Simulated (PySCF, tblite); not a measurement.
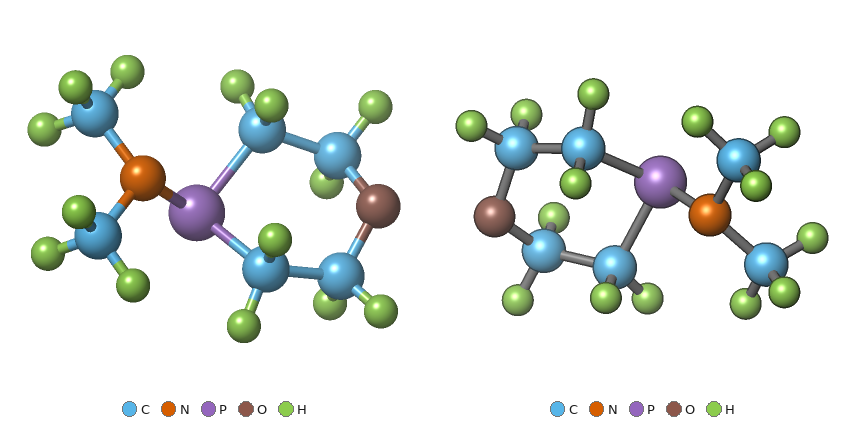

Both panels show the same species.

The computed structure is the end point of a GFN2-xTB optimisation. A GFN2-xTB frequency run at this geometry shows a minimum.

> Give the formula.

C₆H₁₄NOP, 23 atoms: 6 carbon, 14 hydrogen, 1 nitrogen, 1 oxygen and 1 phosphorus.

> Does it have rings?

Independent rings (smallest set): 1 of 6 members.

> Write the SMILES.

CN(C)P1CCOCC1

> Count the bonded pairs by element.

14 C–H, 2 C–N, 2 C–P, 2 C–C, 2 C–O, 1 N–P.

The parts below concern this one geometry. Atoms keep their numbers from picture to picture.

Geometry

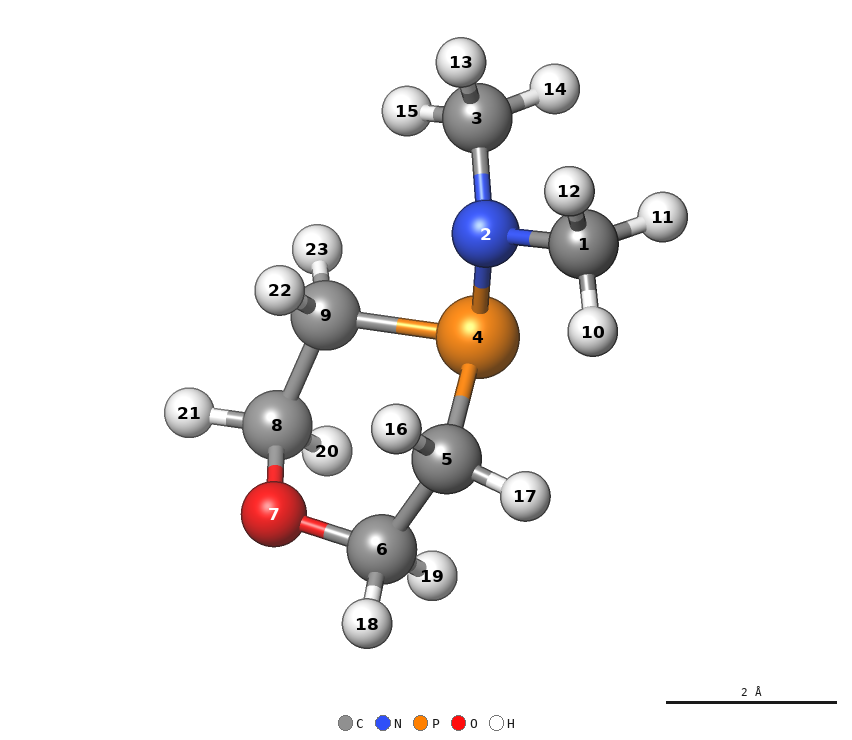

A GFN2-xTB frequency run at this geometry shows a minimum.

> How are the neighbours of atom 4 arranged?

P4 has 3 neighbours (N2 at 1.75, C5 at 1.87, C9 at 1.87 Å); the arrangement is trigonal pyramidal.

> How are the neighbours of atom 6 arranged?

C6 has 4 neighbours (C5 at 1.53, O7 at 1.41, H18 at 1.09, H19 at 1.10 Å); the arrangement is tetrahedral.

> What is the geometry at N2?

N2 has 3 neighbours (C1 at 1.45, C3 at 1.45, P4 at 1.75 Å); the arrangement is trigonal pyramidal.

> How are the neighbours of atom 5 arranged?

C5 has 4 neighbours (P4 at 1.87, C6 at 1.53, H16 at 1.09, H17 at 1.09 Å); the arrangement is tetrahedral.

> What is the dihedral angle C9–P4–C5–C6?

56° in size, that is gauche.

Ring current

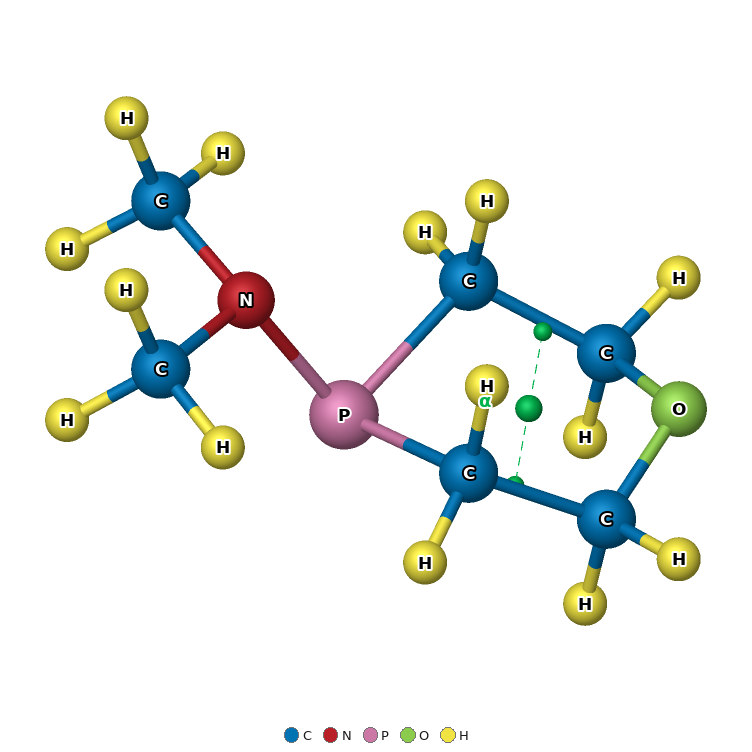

The small points mark where nucleus-independent chemical shifts (NICS) were computed: at the centre of each lettered ring and 1 Å above and below it. A GFN2-xTB frequency run at this geometry shows a minimum. Method: GIAO PBE0/pcSseg-1 NMR shielding, non-relativistic, gas phase (PySCF 2.14.0).

Give NICS(0), NICS(1) and the out-of-plane component NICS(1)zz for each ring (means of the two sides).

| ring | members | NICS(0) | NICS(1) | NICS(1)zz |
| --- | --- | --- | --- | --- |
| α | C4OP | −3.2 | −2.5 | 2.6 |

Values in ppm.

> What do the values say about the ring currents?

Ring α: weak, as in a non-aromatic ring. NICS is one index among several.

Electronic properties

A GFN2-xTB frequency run at this geometry shows a minimum. Method: PBE0/pcSseg-1, gas phase (PySCF 2.14.0).

Predict the main results.

- dipole moment: 1.29 D
- HOMO energy (Kohn–Sham orbital): −5.68 eV
- LUMO energy (Kohn–Sham orbital): 0.72 eV
- HOMO–LUMO gap: 6.40 eV

NMR shielding

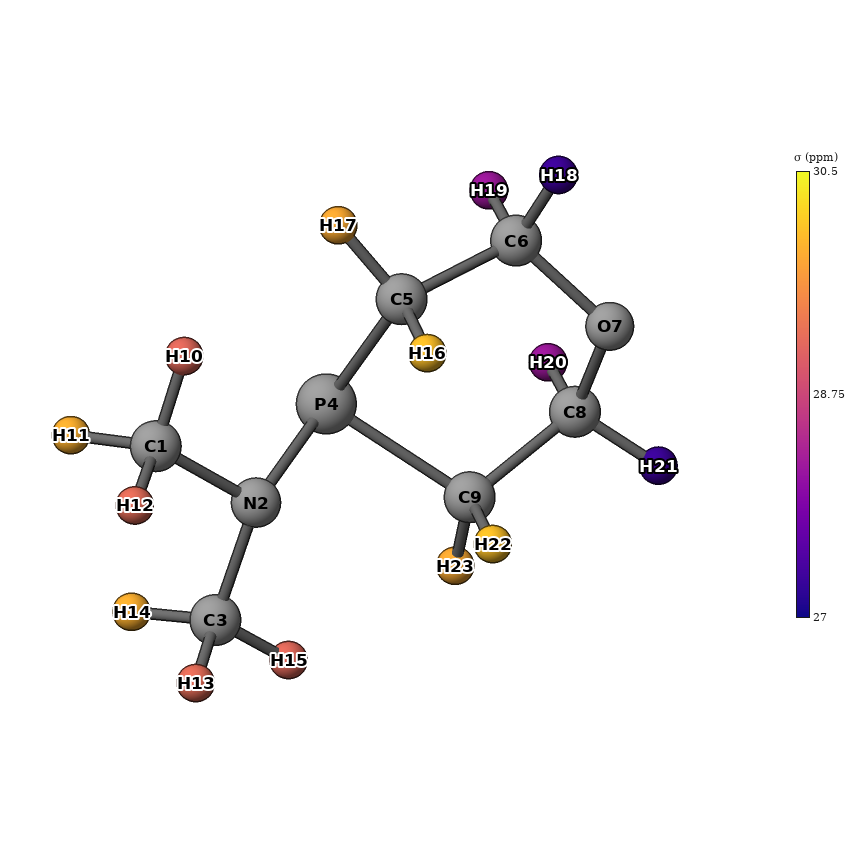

Atoms are coloured by their isotropic NMR shieldings (H only, the others grey). A GFN2-xTB frequency run at this geometry shows a minimum. Level of theory: GIAO PBE0/pcSseg-1 NMR shielding, non-relativistic, gas phase (PySCF 2.14.0).

> Which H atom is the most shielded (lowest chemical shift)?

H16, H22 (30.03 to 30.04 ppm).

> Which H atom is the least shielded (highest chemical shift)?

H18, H21 (27.33 ppm).

> How wide is the range of H shifts?

2.71 ppm.

List the isotropic NMR shieldings of the H atoms.

| atom | σ (ppm) |
| --- | --- |
| H10 | 29.18 |
| H11 | 29.89 |
| H12 | 29.22 |
| H13 | 29.22 |
| H14 | 29.89 |
| H15 | 29.18 |
| H16 | 30.03 |
| H17 | 29.83 |
| H18 | 27.33 |
| H19 | 28.19 |
| H20 | 28.19 |
| H21 | 27.33 |
| H22 | 30.04 |
| H23 | 29.84 |

The geometry is semi-empirical. Around P such bond lengths and angles can be off by a tenth of an ångström or more and by several degrees, and values that hang on the shape move with them.

Time and hardware: one of the runs behind this, the PBE0/pcSseg-1 NMR shielding run (23 atoms in its input), took 1.7 min of wall time on one thread (processor not recorded).
